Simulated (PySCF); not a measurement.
## Tm: atomic calculation

- system: Tm, configuration 1s2 2s2 2p6 3s2 3p6 3d10 4s2 4p6 4d10 4f12 5s2 5p6 5d1 6s2, multiplicity 4.
- method: unrestricted B97-3, cc-pVDZ-X2C, spin-free X2C-1e, Gaussian nucleus (PySCF)

## Input
```python
from pyscf import gto, scf, dft, mp, cc
import basis_set_exchange as bse
mol = gto.M(atom="Tm 0 0 0", charge=0, spin=3, symmetry="D2h",
            basis=gto.basis.parse(bse.get_basis("cc-pVDZ-X2C", elements=["Tm"], fmt="nwchem")),
            nucmod="G")
mf = dft.UKS(mol, xc="HYB_GGA_XC_B97_3").sfx2c1e()
mf.irrep_nelec = {'Ag': (11, 10), 'B1g': (2, 2), 'B2g': (2, 2), 'B3g': (2, 2), 'Au': (1, 1), 'B1u': (6, 4), 'B2u': (6, 6), 'B3u': (6, 6)}
mf.kernel()
```

The script is an equivalent of what the driver set up; the driver started from orbitals of its own, so the log can be shorter than this script's would be, and it computed the properties (radii, ⟨L²⟩, response) afterwards. It held the occupations shell by shell, which the script's counts by irreducible representation don't always enforce.

Hardware: 1 CPU thread, shared host.

## The program's output (extracts)
```
damping factor = 0
level_shift factor = 0
DIIS = <class 'pyscf.scf.diis.CDIIS'>
diis_start_cycle = 1
diis_space = 10
diis_damp = 0
SCF conv_tol = 1e-09
SCF conv_tol_grad = None
number electrons alpha = 36  beta = 33
XC functionals = HYB_GGA_XC_B97_3
    T. W. Keal and D. J. Tozer.,  J. Chem. Phys. 123, 121103 (2005)
cycle= 1 E= -13566.5576663968  delta_E= -0.00985  |g|= 0.277  |ddm|= 0.552
cycle= 2 E= -13566.5416331969  delta_E= 0.016  |g|= 0.48  |ddm|= 0.259
cycle= 3 E= -13566.5650145729  delta_E= -0.0234  |g|= 0.0163  |ddm|= 0.152
cycle= 4 E= -13566.5650614918  delta_E= -4.69e-05  |g|= 0.00117  |ddm|= 0.0254
cycle= 5 E= -13566.5650649363  delta_E= -3.44e-06  |g|= 0.000259  |ddm|= 0.0106
cycle= 6 E= -13566.5650651823  delta_E= -2.46e-07  |g|= 6.96e-05  |ddm|= 0.00298
cycle= 7 E= -13566.5650651898  delta_E= -7.47e-09  |g|= 1.22e-05  |ddm|= 0.000609
cycle= 8 E= -13566.5650651899  delta_E= -9.82e-11  |g|= 1.13e-06  |ddm|= 9.74e-05
converged SCF energy = -13566.5650651899  <S^2> = 3.7517697  2S+1 = 4.0008848
```

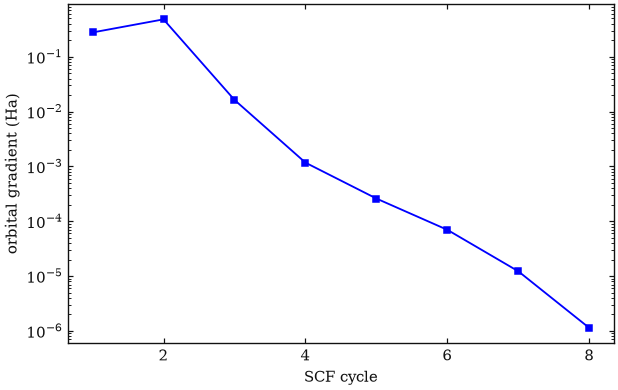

Fig. 1: Convergence: orbital gradient against the SCF cycle. The residual falls almost steadily, with no more than small rises or pauses. It goes from 0.28 to 1.1×10⁻⁶ in 8 steps.

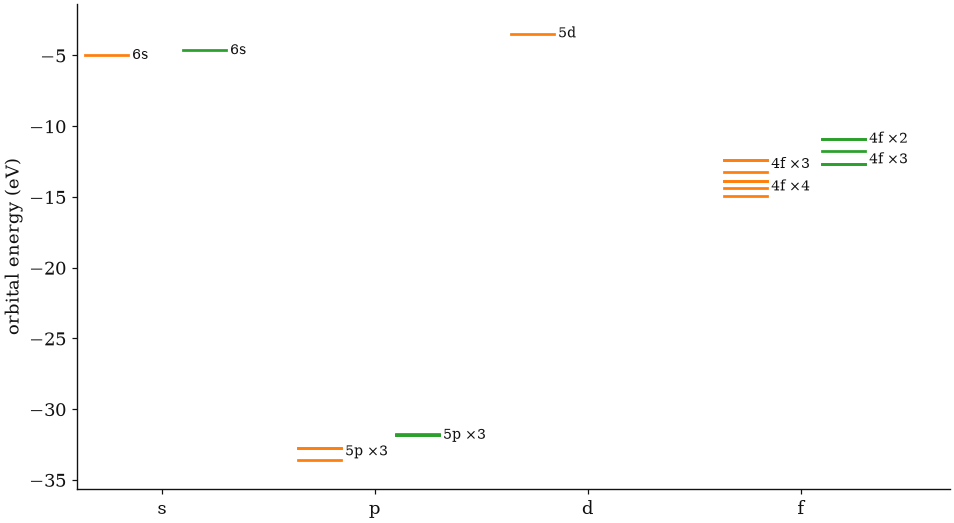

Fig. 2: Orbital energies of the mean field, from the top down to −33.6 eV, by angular momentum, α spin at the left of each column and β at the right; ×n counts the orbitals under one label. The highest filled orbital is 5d α at −3.46 eV, the lowest empty one f β at −2.41 eV.

## Summary

- outcome: converged
- total energy: −13566.5651 hartree
- ⟨S²⟩: 3.752
- ⟨L²⟩: 30.06
- SCF iterations: 8
- CPU time: 7.4 s (integrals apart)

## Notes

This is not the ground configuration of the species. ⟨L²⟩ departs from that of the intended term, so the determinant mixes terms.
